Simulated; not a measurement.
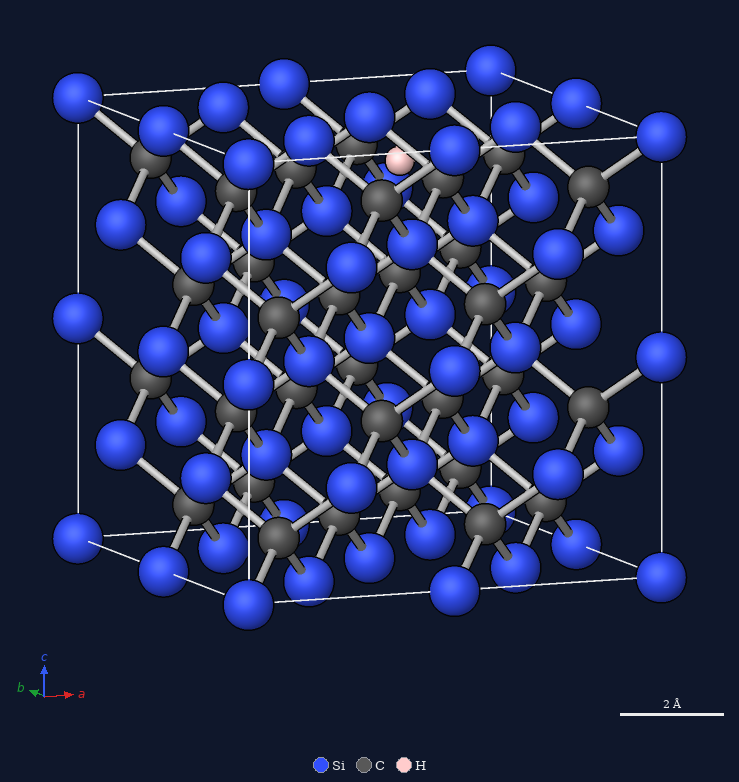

*The starting structure (ball-and-stick view of the cell of the calculation, seen slightly off an axis). An atom can appear more than once, as a periodic image.*

# Nudged elastic band, with input and output: C32HSi32 (part 1 of 5)

System: C32HSi32 (defect cell, 65 atoms in the cell).
Method: DFT, PBEsol, PAW, plane waves.

### Input
```yaml
crystal:
  lattice:
    - [8.713706, 0.000000, 0.000000]
    - [0.000000, 8.713706, 0.000000]
    - [0.000000, 0.000000, 8.713706]
  atoms:
    - { symbol: Si, position: [0.997865, 0.998255, 0.997898] }
    - { symbol: Si, position: [0.997811, 0.998201, 0.497785] }
    - { symbol: Si, position: [0.998487, 0.497764, 0.998244] }
    - { symbol: Si, position: [0.997895, 0.498006, 0.497755] }
    - { symbol: Si, position: [0.497376, 0.998875, 0.998243] }
    - { symbol: Si, position: [0.497615, 0.998284, 0.497757] }
    - { symbol: Si, position: [0.497580, 0.497972, 0.998110], spin: 0.091 }
    - { symbol: Si, position: [0.497360, 0.497750, 0.497191], spin: 0.091 }
    - { symbol: Si, position: [0.247600, 0.247988, 0.997989] }
    - { symbol: Si, position: [0.247610, 0.247997, 0.497787] }
    - { symbol: Si, position: [0.247013, 0.748488, 0.998278] }
    - { symbol: Si, position: [0.247599, 0.748199, 0.497776] }
    - { symbol: Si, position: [0.748101, 0.247398, 0.998279] }
    - { symbol: Si, position: [0.747811, 0.247985, 0.497776] }
    - { symbol: Si, position: [0.747790, 0.748181, 0.997966] }
    - { symbol: Si, position: [0.748102, 0.748490, 0.497188] }
    - { symbol: Si, position: [0.247607, 0.998201, 0.247991] }
    - { symbol: Si, position: [0.247580, 0.998283, 0.747797] }
    - { symbol: Si, position: [0.247580, 0.498005, 0.248072] }
    - { symbol: Si, position: [0.247015, 0.497753, 0.747544], spin: 0.091 }
    - { symbol: Si, position: [0.747720, 0.998255, 0.248044] }
    - { symbol: Si, position: [0.748064, 0.998876, 0.747558] }
    - { symbol: Si, position: [0.748066, 0.497764, 0.248670] }
    - { symbol: Si, position: [0.747938, 0.497965, 0.747756], spin: 0.091 }
    - { symbol: Si, position: [0.997812, 0.247994, 0.247991] }
    - { symbol: Si, position: [0.997893, 0.247967, 0.747797] }
    - { symbol: Si, position: [0.997865, 0.748109, 0.248045] }
    - { symbol: Si, position: [0.998488, 0.748454, 0.747555] }
    - { symbol: Si, position: [0.497615, 0.247967, 0.248072] }
    - { symbol: Si, position: [0.497361, 0.247401, 0.747542], spin: 0.091 }
    - { symbol: Si, position: [0.497374, 0.748455, 0.248670] }
    - { symbol: Si, position: [0.497580, 0.748323, 0.747762], spin: 0.091 }
    - { symbol: C, position: [0.122934, 0.123323, 0.123203] }
    - { symbol: C, position: [0.122950, 0.123339, 0.623016] }
    - { symbol: C, position: [0.122972, 0.623378, 0.123540] }
    - { symbol: C, position: [0.122975, 0.623390, 0.622743] }
    - { symbol: C, position: [0.622989, 0.123360, 0.123539] }
    - { symbol: C, position: [0.623001, 0.123363, 0.622744] }
    - { symbol: C, position: [0.622906, 0.623296, 0.125916] }
    - { symbol: C, position: [0.622983, 0.623370, 0.620558], spin: 0.091 }
    - { symbol: C, position: [0.372596, 0.372986, 0.123550] }
    - { symbol: C, position: [0.372848, 0.373238, 0.623030], spin: 0.091 }
    - { symbol: C, position: [0.372887, 0.873408, 0.123200] }
    - { symbol: C, position: [0.372596, 0.873764, 0.622776] }
    - { symbol: C, position: [0.873021, 0.373276, 0.123200] }
    - { symbol: C, position: [0.873377, 0.372982, 0.622772] }
    - { symbol: C, position: [0.873295, 0.873685, 0.123472] }
    - { symbol: C, position: [0.873022, 0.873410, 0.623066] }
    - { symbol: C, position: [0.372836, 0.123340, 0.373129] }
    - { symbol: C, position: [0.372564, 0.123363, 0.873180] }
    - { symbol: C, position: [0.372562, 0.623390, 0.373154] }
    - { symbol: C, position: [0.370382, 0.623373, 0.873161], spin: 0.091 }
    - { symbol: C, position: [0.873026, 0.123321, 0.373112] }
    - { symbol: C, position: [0.873360, 0.123361, 0.873169] }
    - { symbol: C, position: [0.873362, 0.623379, 0.373151] }
    - { symbol: C, position: [0.875739, 0.623293, 0.873083] }
    - { symbol: C, position: [0.122951, 0.373226, 0.373128] }
    - { symbol: C, position: [0.122975, 0.372953, 0.873180] }
    - { symbol: C, position: [0.122933, 0.873414, 0.373112] }
    - { symbol: C, position: [0.122973, 0.873749, 0.873168] }
    - { symbol: C, position: [0.623001, 0.372951, 0.373155] }
    - { symbol: C, position: [0.622984, 0.370766, 0.873160], spin: 0.091 }
    - { symbol: C, position: [0.622989, 0.873750, 0.373151] }
    - { symbol: C, position: [0.622904, 0.876123, 0.873084] }
    - { symbol: H, position: [0.622920, 0.623249, 0.873040], spin: 0.091 }
  symmetry: { detect: false }
kpoints:
  mp_grid: { grid: [1, 1, 1], shift: [0.25, 0.25, 0.25] }
hamiltonian:
  xc: pbesol
magnetization:
  spin_polarized: true
scf:
  occupations: { method: fermi_dirac, width: 0.01 }
neb:
  images: 5
  f_tol: 0.06
  max_iterations: 90
  relax_end_points: true
  final_atoms:
    - { symbol: Si, position: [0.997865, 0.998255, 0.997898] }
    - { symbol: Si, position: [0.997811, 0.998201, 0.497785] }
    - { symbol: Si, position: [0.998487, 0.497764, 0.998244] }
    - { symbol: Si, position: [0.997895, 0.498006, 0.497755] }
    - { symbol: Si, position: [0.497376, 0.998875, 0.998243] }
    - { symbol: Si, position: [0.497615, 0.998284, 0.497757] }
    - { symbol: Si, position: [0.497580, 0.497972, 0.998110], spin: 0.091 }
    - { symbol: Si, position: [0.497360, 0.497750, 0.497191], spin: 0.091 }
    - { symbol: Si, position: [0.247600, 0.247988, 0.997989] }
    - { symbol: Si, position: [0.247610, 0.247997, 0.497787] }
    - { symbol: Si, position: [0.247013, 0.748488, 0.998278] }
    - { symbol: Si, position: [0.247599, 0.748199, 0.497776] }
    - { symbol: Si, position: [0.748101, 0.247398, 0.998279] }
    - { symbol: Si, position: [0.747811, 0.247985, 0.497776] }
    - { symbol: Si, position: [0.747790, 0.748181, 0.997966] }
    - { symbol: Si, position: [0.748102, 0.748490, 0.497188] }
    - { symbol: Si, position: [0.247607, 0.998201, 0.247991] }
    - { symbol: Si, position: [0.247580, 0.998283, 0.747797] }
    - { symbol: Si, position: [0.247580, 0.498005, 0.248072] }
    - { symbol: Si, position: [0.247015, 0.497753, 0.747544], spin: 0.091 }
    - { symbol: Si, position: [0.747720, 0.998255, 0.248044] }
    - { symbol: Si, position: [0.748064, 0.998876, 0.747558] }
    - { symbol: Si, position: [0.748066, 0.497764, 0.248670] }
    - { symbol: Si, position: [0.747938, 0.497965, 0.747756], spin: 0.091 }
    - { symbol: Si, position: [0.997812, 0.247994, 0.247991] }
    - { symbol: Si, position: [0.997893, 0.247967, 0.747797] }
    - { symbol: Si, position: [0.997865, 0.748109, 0.248045] }
    - { symbol: Si, position: [0.998488, 0.748454, 0.747555] }
    - { symbol: Si, position: [0.497615, 0.247967, 0.248072] }
    - { symbol: Si, position: [0.497361, 0.247401, 0.747542], spin: 0.091 }
    - { symbol: Si, position: [0.497374, 0.748455, 0.248670] }
    - { symbol: Si, position: [0.497580, 0.748323, 0.747762], spin: 0.091 }
    - { symbol: C, position: [0.122934, 0.123323, 0.123203] }
    - { symbol: C, position: [0.122950, 0.123339, 0.623016] }
    - { symbol: C, position: [0.122972, 0.623378, 0.123540] }
    - { symbol: C, position: [0.122975, 0.623390, 0.622743] }
    - { symbol: C, position: [0.622989, 0.123360, 0.123539] }
    - { symbol: C, position: [0.623001, 0.123363, 0.622744] }
    - { symbol: C, position: [0.622906, 0.623296, 0.125916] }
    - { symbol: C, position: [0.622983, 0.623370, 0.620558], spin: 0.091 }
    - { symbol: C, position: [0.372596, 0.372986, 0.123550] }
    - { symbol: C, position: [0.372848, 0.373238, 0.623030], spin: 0.091 }
    - { symbol: C, position: [0.372887, 0.873408, 0.123200] }
    - { symbol: C, position: [0.372596, 0.873764, 0.622776] }
    - { symbol: C, position: [0.873021, 0.373276, 0.123200] }
    - { symbol: C, position: [0.873377, 0.372982, 0.622772] }
    - { symbol: C, position: [0.873295, 0.873685, 0.123472] }
    - { symbol: C, position: [0.873022, 0.873410, 0.623066] }
    - { symbol: C, position: [0.372836, 0.123340, 0.373129] }
    - { symbol: C, position: [0.372564, 0.123363, 0.873180] }
    - { symbol: C, position: [0.372562, 0.623390, 0.373154] }
    - { symbol: C, position: [0.370382, 0.623373, 0.873161], spin: 0.091 }
    - { symbol: C, position: [0.873026, 0.123321, 0.373112] }
    - { symbol: C, position: [0.873360, 0.123361, 0.873169] }
    - { symbol: C, position: [0.873362, 0.623379, 0.373151] }
    - { symbol: C, position: [0.875739, 0.623293, 0.873083] }
    - { symbol: C, position: [0.122951, 0.373226, 0.373128] }
    - { symbol: C, position: [0.122975, 0.372953, 0.873180] }
    - { symbol: C, position: [0.122933, 0.873414, 0.373112] }
    - { symbol: C, position: [0.122973, 0.873749, 0.873168] }
    - { symbol: C, position: [0.623001, 0.372951, 0.373155] }
    - { symbol: C, position: [0.622984, 0.370766, 0.873160], spin: 0.091 }
    - { symbol: C, position: [0.622989, 0.873750, 0.373151] }
    - { symbol: C, position: [0.622904, 0.876123, 0.873084] }
    - { symbol: H, position: [0.747920, 0.748249, 0.748040], spin: 0.091 }
```

Machine: 1 × NVIDIA H100 80GB HBM3, 4 threads of AMD EPYC, 65 GiB of memory available, shared host.

Command:
```bash
dft run in.yaml --threads 4 --pin off --max-ram 61750MiB --runs-dir r --events-out ev --progress --plain --backend cuda --devices 0, --max-vram 37GiB
```

### Log
```
Pseudopotentials: kind: paw
Functional definition: PBEsol
  exchange = pbesol_x
  correlation = pbesol_c
parallel-image band execution: 3 concurrent image workers
NEB image 0
Crystal: 65 atoms, lattice volume = 661.620 Å³
Basis set: ecut = 420 eV, 13037 PW (Γ), exchange–correlation on 120×120×120 points (8 copies of the dense FFT grid, shifted against one another)
Bands: 195, of which v1, the nominal top of the filled ones, is band 129 counted from 1 (128 counted from 0)
Symmetry: 1 space group operations
k-points: 1
Non-local potential: Si, projectors of the file, l = 0: 2, l = 1: 2, l = 2: 2
Non-local potential: C, projectors of the file, l = 0: 2, l = 1: 2, l = 2: 1
Non-local potential: H, projectors of the file, l = 0: 2, l = 1: 1
PAW form: soft (Blöchl's): semilocal exchange-correlation on the pseudo side does not see the compensation charge
PAW frozen core: Si, regenerated for the run's functional, and the local potential with it (the file was generated under x = pbe(κ = 0.804, μ = 0.2195149727645171), c = pbe(β = 0.06672455060314922))
PAW frozen core: C, regenerated for the run's functional, and the local potential with it (the file was generated under x = pbe(κ = 0.804, μ = 0.2195149727645171), c = pbe(β = 0.06672455060314922))
PAW one-centre angular grid: Si, 110 points (default); XC on 64 Gauss nodes
PAW one-centre angular grid: C, 110 points (default); XC on 64 Gauss nodes
PAW one-centre angular grid: H, 110 points (default); XC on 64 Gauss nodes
Initial density: superposition of atomic densities (chi_scale 0.1, normalization cell)
Starting moments: Σ|m| = 1.001 μB on 11 of 65 sites
Initial wavefunctions: pseudopotential atomic-orbital guess
Functional: x = pbesol(κ = 0.804, μ = 0.12345679012345678), c = pbesol(β = 0.046)
SCF iter   1: F=—  HF=-27865.512431 eV  |F-HF|=—  |Δ(HF+E_count)|=         —  Δρ=7.37e-2 (↑7.37e-2 ↓7.33e-2)  dr2=1.74e2  dr2_m=1.27e-1  M=0.999 μB ∫|m|=1.021 μB  β_m=0.30  ethr=3.10e-3  ⟨swp⟩=6.0  Hψ=1784  notcnv=0  defer=45
preconditioner: auto → Resta (q_TF=auto, 2.330 Å⁻¹)  ε∞=4.2  [insulator: Δε(μ)=0.163 eV  Ē_g=12.868 eV  σ=0.010 eV  W_gap=1.00  n_scr=146 (ndim 8)  ℏωp=23.1 eV  f_vac=0.000  D(μ)=0.06/eV (n_scr^D=0)  ε∞_Penn≈4.2]
spin=Collinear: Resta preconditioning applied to the charge; magnetization (m = ρ↑ − ρ↓) channel mixes plain (no charge-response kernel on spin).
SCF iter   2: F=—  HF=-27827.837766 eV  |F-HF|=—  |Δ(HF+E_count)|=    3.77e1  Δρ=4.11e-2 (↑4.11e-2 ↓4.08e-2)  dr2=5.28e1  dr2_m=5.61e-2  M=1.000 μB ∫|m|=1.022 μB  β_m=0.30  ethr=3.10e-3  ⟨swp⟩=3.0  Hψ=726  notcnv=0  defer=120
SCF iter   3: F=—  HF=-27812.277209 eV  |F-HF|=—  |Δ(HF+E_count)|=    1.56e1  Δρ=1.41e-2 (↑1.41e-2 ↓1.40e-2)  dr2=2.90e0  dr2_m=2.04e-2  M=1.000 μB ∫|m|=1.026 μB  β_m=0.30  ethr=3.10e-3  ⟨swp⟩=3.0  Hψ=553  notcnv=0  defer=120
SCF iter   4: F=—  HF=-27811.557238 eV  |F-HF|=—  |Δ(HF+E_count)|=   7.20e-1  Δρ=2.95e-3 (↑2.81e-3 ↓2.95e-3)  dr2=1.18e-1  dr2_m=1.16e-2  M=1.000 μB ∫|m|=1.031 μB  β_m=0.30  ethr=1.13e-3  ⟨swp⟩=2.0  Hψ=463  notcnv=0  defer=120
SCF iter   5: F=—  HF=-27811.570097 eV  |F-HF|=—  |Δ(HF+E_count)|=   1.29e-2  Δρ=1.61e-3 (↑1.39e-3 ↓1.61e-3)  dr2=1.54e-2  dr2_m=6.89e-3  M=1.000 μB ∫|m|=1.037 μB  β_m=0.30  ethr=4.61e-5  ⟨swp⟩=3.5  Hψ=541  notcnv=0  defer=120
SCF iter   6: F=—  HF=-27811.575044 eV  |F-HF|=—  |Δ(HF+E_count)|=   4.95e-3  Δρ=9.57e-4 (↑9.57e-4 ↓8.14e-4)  dr2=2.33e-3  dr2_m=4.43e-3  M=1.000 μB ∫|m|=1.043 μB  β_m=0.30  ethr=5.98e-6  ⟨swp⟩=2.5  Hψ=544  notcnv=0  defer=120
SCF iter   7: F=—  HF=-27811.575884 eV  |F-HF|=—  |Δ(HF+E_count)|=   8.40e-4  Δρ=6.90e-4 (↑6.90e-4 ↓6.37e-4)  dr2=2.98e-4  dr2_m=2.61e-3  M=1.000 μB ∫|m|=1.048 μB  β_m=0.30  ethr=9.07e-7  ⟨swp⟩=2.5  Hψ=499  notcnv=0  defer=120
Mixer restart at iter 7: flushing history
spin-set hold released at iteration 7 (site moments contracting): the magnetisation degrees of freedom join the quasi-Newton model from the next iteration; the mixer history was flushed
SCF iter   8: F=—  HF=-27811.580788 eV  |F-HF|=—  |Δ(HF+E_count)|=   4.90e-3  Δρ=5.21e-4 (↑5.21e-4 ↓5.01e-4)  dr2=1.06e-4  dr2_m=1.55e-3  M=1.000 μB ∫|m|=1.051 μB  β_m=0.65  ethr=1.16e-7  ⟨swp⟩=2.5  Hψ=529  notcnv=0  defer=120
SCF iter   9: F=—  HF=-27811.583162 eV  |F-HF|=—  |Δ(HF+E_count)|=   2.37e-3  Δρ=5.30e-5 (↑4.09e-5 ↓5.30e-5)  dr2=1.14e-5  dr2_m=1.15e-5  M=1.000 μB ∫|m|=1.065 μB  β_m=0.74  ethr=4.11e-8  ⟨swp⟩=3.5  Hψ=766  notcnv=0  defer=120
SCF iter  10: F=—  HF=-27811.582273 eV  |F-HF|=—  |Δ(HF+E_count)|=   8.90e-4  Δρ=9.74e-6 (↑9.74e-6 ↓8.51e-6)  dr2=1.20e-6  dr2_m=2.04e-7  M=1.000 μB ∫|m|=1.066 μB  β_m=0.78  ethr=4.45e-9  ⟨swp⟩=2.5  Hψ=624  notcnv=0  defer=120
SCF iter  11: F=—  HF=-27811.582273 eV  |F-HF|=—  |Δ(HF+E_count)|=   9.54e-8  Δρ=3.29e-6 (↑3.29e-6 ↓2.28e-6)  dr2=1.17e-7  dr2_m=1.51e-8  M=1.000 μB ∫|m|=1.066 μB  β_m=0.81  ethr=4.65e-10  ⟨swp⟩=2.0  Hψ=526  notcnv=0  defer=120
iter 12 did not close the SCF: its close was put off for a magnetic moment that had not settled (scf_convergence_deferred on its scf_iter line)
SCF iter  12: F=-27811.582273 eV  HF=-27811.582273 eV  |F-HF|=5.97e-10  |Δ(HF+E_count)|=   1.46e-8  Δρ=5.77e-7 (↑4.91e-7 ↓5.77e-7)  dr2=3.14e-9  dr2_m=6.48e-10  M=1.000 μB ∫|m|=1.066 μB  β_m=0.89  ethr=3.89e-11  ⟨swp⟩=4.0  Hψ=914  notcnv=0
SCF iter  13: F=-27811.582273 eV  HF=-27811.582273 eV  |F-HF|=2.55e-10  |Δ(HF+E_count)|=   1.81e-9  Δρ=1.56e-7 (↑1.56e-7 ↓1.05e-7)  dr2=4.09e-10  dr2_m=2.95e-11  M=1.000 μB ∫|m|=1.066 μB  ethr=1.22e-12  ⟨swp⟩=1.0  Hψ=924  notcnv=0
SCF 1 converged in 13 iterations: F = -27811.582273 eV  dr2 = 4.09e-10
  greatest PAW one-centre occupation: 0.647 electrons in one spin orbital (limit 2), on the C atom at site 55 (counted from 0), in its partial waves of l = 0
NSCF: frozen V_eff on 1 k-points
NEB image 6
SCF iter   1: F=—  HF=-27864.676916 eV  |F-HF|=—  |Δ(HF+E_count)|=         —  Δρ=7.36e-2 (↑7.34e-2 ↓7.36e-2)  dr2=1.74e2  dr2_m=1.47e-1  M=0.998 μB ∫|m|=1.024 μB  β_m=0.30  ethr=3.10e-3  ⟨swp⟩=6.0  Hψ=1787  notcnv=0  defer=44
preconditioner: auto → Resta (q_TF=auto, 2.330 Å⁻¹)  ε∞=4.2  [insulator: Δε(μ)=0.143 eV  Ē_g=12.855 eV  σ=0.010 eV  W_gap=1.00  n_scr=146 (ndim 8)  ℏωp=23.1 eV  f_vac=0.000  D(μ)=0.16/eV (n_scr^D=0)  ε∞_Penn≈4.2]
spin=Collinear: Resta preconditioning applied to the charge; magnetization (m = ρ↑ − ρ↓) channel mixes plain (no charge-response kernel on spin).
SCF iter   2: F=—  HF=-27826.931282 eV  |F-HF|=—  |Δ(HF+E_count)|=    3.77e1  Δρ=4.10e-2 (↑4.08e-2 ↓4.10e-2)  dr2=5.29e1  dr2_m=6.10e-2  M=1.000 μB ∫|m|=1.025 μB  β_m=0.30  ethr=3.10e-3  ⟨swp⟩=3.0  Hψ=726  notcnv=0  defer=120
SCF iter   3: F=—  HF=-27811.338657 eV  |F-HF|=—  |Δ(HF+E_count)|=    1.56e1  Δρ=1.40e-2 (↑1.40e-2 ↓1.40e-2)  dr2=2.88e0  dr2_m=1.87e-2  M=1.000 μB ∫|m|=1.038 μB  β_m=0.30  ethr=3.10e-3  ⟨swp⟩=3.0  Hψ=642  notcnv=0  defer=120
SCF iter   4: F=—  HF=-27810.634911 eV  |F-HF|=—  |Δ(HF+E_count)|=   7.04e-1  Δρ=2.84e-3 (↑2.84e-3 ↓2.82e-3)  dr2=1.13e-1  dr2_m=1.13e-2  M=1.000 μB ∫|m|=1.041 μB  β_m=0.30  ethr=1.12e-3  ⟨swp⟩=2.0  Hψ=463  notcnv=0  defer=120
Mixer restart at iter 7: flushing history
spin-set hold released at iteration 7 (site moments contracting): the magnetisation degrees of freedom join the quasi-Newton model from the next iteration; the mixer history was flushed
NSCF: frozen V_eff on 1 k-points
NEB end point (image 0): max|allowed force component| = 4.443e-3 eV/Å (the criterion of neb.relax_end_points is 1.200e-2)
NEB end point (image 6): max|allowed force component| = 6.946e-1 eV/Å (the criterion of neb.relax_end_points is 1.200e-2)
NEB image 0, for its relaxation
Initial density: handed on by an earlier stage of this run
Starting moments: Σ|m| = 1.001 μB on 11 of 65 sites; this step starts from the density that it was given
Initial wavefunctions: those handed on with the density
preconditioner: auto → Resta (q_TF=auto, 2.330 Å⁻¹)  ε∞=4.8  [insulator: Δε(μ)=0.602 eV  Ē_g=11.945 eV  σ=0.010 eV  W_gap=1.00  n_scr=146 (ndim 8)  ℏωp=23.1 eV  f_vac=0.000  D(μ)=0.00/eV (n_scr^D=0)  ε∞_Penn≈4.8]
spin=Collinear: Resta preconditioning applied to the charge; magnetization (m = ρ↑ − ρ↓) channel mixes plain (no charge-response kernel on spin).
NEB image 0, for its relaxation
spin=Collinear: Resta preconditioning applied to the charge; magnetization (m = ρ↑ − ρ↓) channel mixes plain (no charge-response kernel on spin).
NEB image 0, for its relaxation
spin=Collinear: Resta preconditioning applied to the charge; magnetization (m = ρ↑ − ρ↓) channel mixes plain (no charge-response kernel on spin).
NEB image 0, for its relaxation
spin=Collinear: Resta preconditioning applied to the charge; magnetization (m = ρ↑ − ρ↓) channel mixes plain (no charge-response kernel on spin).
NEB image 0, for its relaxation
spin=Collinear: Resta preconditioning applied to the charge; magnetization (m = ρ↑ − ρ↓) channel mixes plain (no charge-response kernel on spin).
NEB image 0, for its relaxation
spin=Collinear: Resta preconditioning applied to the charge; magnetization (m = ρ↑ − ρ↓) channel mixes plain (no charge-response kernel on spin).
NEB image 0, for its relaxation
spin=Collinear: Resta preconditioning applied to the charge; magnetization (m = ρ↑ − ρ↓) channel mixes plain (no charge-response kernel on spin).
NEB image 0, for its relaxation
spin=Collinear: Resta preconditioning applied to the charge; magnetization (m = ρ↑ − ρ↓) channel mixes plain (no charge-response kernel on spin).
NEB image 0, for its relaxation
spin=Collinear: Resta preconditioning applied to the charge; magnetization (m = ρ↑ − ρ↓) channel mixes plain (no charge-response kernel on spin).
NEB image 0, for its relaxation
spin=Collinear: Resta preconditioning applied to the charge; magnetization (m = ρ↑ − ρ↓) channel mixes plain (no charge-response kernel on spin).
NEB image 0, for its relaxation
spin=Collinear: Resta preconditioning applied to the charge; magnetization (m = ρ↑ − ρ↓) channel mixes plain (no charge-response kernel on spin).
NEB image 0, for its relaxation
spin=Collinear: Resta preconditioning applied to the charge; magnetization (m = ρ↑ − ρ↓) channel mixes plain (no charge-response kernel on spin).
NEB image 0, for its relaxation
spin=Collinear: Resta preconditioning applied to the charge; magnetization (m = ρ↑ − ρ↓) channel mixes plain (no charge-response kernel on spin).
```

The PBEsol path search behind this (65 atoms in its input) needed 2.9 min of wall time on one NVIDIA H100 GPU, with 4 threads of AMD EPYC 7R13. The machine was shared, so the time is rough. The program was a development build.
